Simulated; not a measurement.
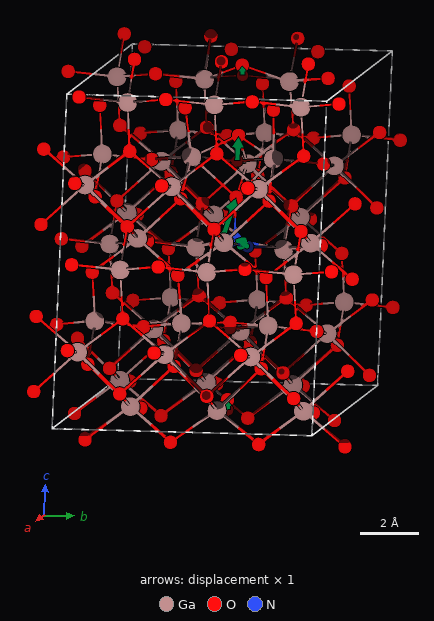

This is a relaxation of a defect cell of composition Ga$_{48}$O$_{72}$N (cell charge −1). The starting structure is drawn faded, the final one solid; green arrows show the displacements, at their true length.

A ball-and-stick model of the cell of the calculation (origin shifted), seen slightly off an axis.

Level of theory: DFT, PBEsol, PAW, plane waves. Settings: plane-wave cutoff 420 eV; k-point mesh 1 × 1 × 1; mesh shifted by (0.25, 0.25, 0.25); no spin polarisation; atoms relaxed in a fixed cell; force threshold 0.03 eV/Å; at most 80 steps.

Question: Atoms of which element are displaced furthest, and by how much?

Answer: Oxygen: up to 1.64 Å, against 0.79 Å for nitrogen.

Question: Describe the change and its energy.

Answer: The energy falls by 23.114 eV per cell of the calculation in 18 geometry steps. Largest force component: 89 eV/Å at the start, 0.013 eV/Å at the end. The atom that moves furthest is an O atom (1.64 Å along [1 1 3]). By element the largest moves are O 1.64 Å, N 0.79 Å, Ga 0.11 Å. The lattice vectors keep their values. Among the contacts that change: Ga–O 3.794 → 2.168 Å, Ga–O 1.133 → 2.536 Å, Ga–O 3.348 → 2.161 Å, Ga–O 3.138 → 2.233 Å. New bonds form: Ga–N (2.59 → 1.90 Å), Ga–O (3.14 → 2.23 Å), Ga–O (3.35 → 2.16 Å), Ga–O (3.79 → 2.17 Å). Bonds break: Ga–O (1.13 → 2.54 Å). Among the angles between lasting bonds that change: Ga–N–Ga 167.6° → 123.0°, O–Ga–O 106.3° → 134.1°, O–Ga–O 107.3° → 134.2°.

Limits of the set-up: the cell is charged, on a uniform background, and energies carry no finite-size correction.

The PBEsol relaxation behind this (121 atoms in its input) took 42 s on one NVIDIA GB300 GPU, with 8 threads of Arm Neoverse V2. The command was `dft run in.yaml --threads 8 --pin off --max-ram 118750MiB --runs-dir r --events-out ev --progress --plain --backend cuda --devices 0,`. The host was shared, so the time is rough. The program was a development build.
